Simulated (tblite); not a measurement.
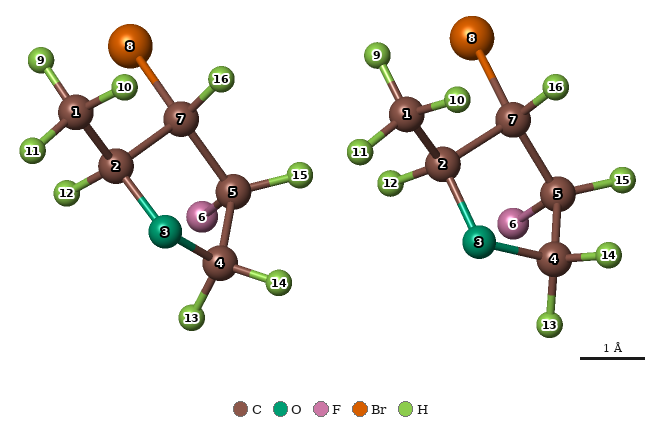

Two geometries of C5H8BrFO, drawn at one scale. One is the start of a relaxation, the other its converged end. The picture is a ball-and-stick view, seen from a free direction.

Computed with GFN2-xTB geometry optimisation, gas phase (tblite 0.8.0). 

Which one is relaxed?

Answer. The left one is the relaxed one. Over 66 geometry steps the energy falls by 2.69 kcal/mol. H14 moves most after the best rigid fit: 0.49 Å. By element the largest moves are H 0.49 Å, O 0.35 Å, F 0.34 Å, Br 0.23 Å, C 0.12 Å. Among the contacts that change: O3–C4 1.451 → 1.412 Å, C4–C5 1.514 → 1.541 Å, C2–O3 1.443 → 1.416 Å, C2–C7 1.512 → 1.535 Å. Bond angles that change, for instance: O3–C2–H12 105.9° → 110.0°, O3–C2–C7 106.0° → 102.4°, C7–C2–H12 111.8° → 109.1°. Among other motions, torsion angles change about O3–C4 by about 30°, C4–C5 by about 30°, C2–O3 by about 20°. Cost: 0.36 s on 1 thread of Arm Neoverse V2, on a shared host.
